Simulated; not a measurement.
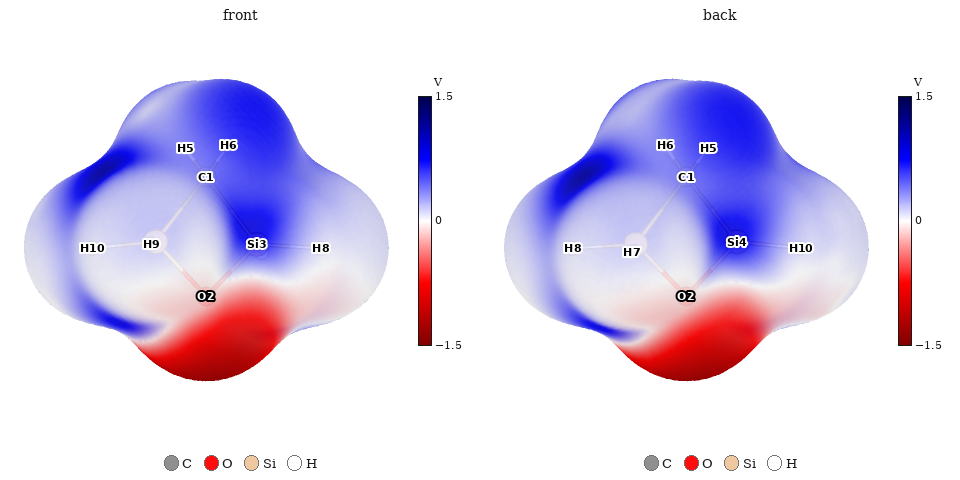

Figure. CH₆OSi₂. The molecular electrostatic potential painted on the density surface at 0.001 e/bohr³, seen from the front and from behind; the colour scale runs from red (negative) to blue (positive).

Geometry: BLYP-D3(BJ)/def2-SVP.

Computed with isolated molecule in a Gaussian basis; Kohn-Sham density functional theory, functional PBE0.

```yaml
atoms:
  - { symbol: C, position_ang: [-0.1834, 0.8523, 1.2074] }
  - { symbol: O, position_ang: [0.5353, -0.9997, -0.4469] }
  - { symbol: Si, position_ang: [-0.2158, 0.5295, -0.6840] }
  - { symbol: Si, position_ang: [0.6453, -0.8776, 1.2654] }
  - { symbol: H, position_ang: [-1.1730, 0.9280, 1.6992] }
  - { symbol: H, position_ang: [0.4497, 1.6987, 1.5387] }
  - { symbol: H, position_ang: [-1.5752, 0.3988, -1.3021] }
  - { symbol: H, position_ang: [0.6261, 1.4464, -1.5192] }
  - { symbol: H, position_ang: [2.0665, -0.9072, 1.7413] }
  - { symbol: H, position_ang: [-0.1352, -1.9541, 1.9574] }
```

Where is the surface potential most negative and most positive?

Answer. The most negative region (about −1.3 V) lies over O2, the most positive (about +1.1 V) over Si3 and Si4. O2 is a likely acceptor of a hydrogen bond.

The run behind this (10 atoms in its input) took 7.2 s (wall time) on 2 threads of Intel Xeon Platinum 8259CL (Skylake/Cascade Lake). The command was `dft run input.yaml --threads 2 --pin off --max-ram 4350MiB --events-out events.jsonl --progress --plain --runs-dir runs`. The host was shared with other jobs. The program was a development build.
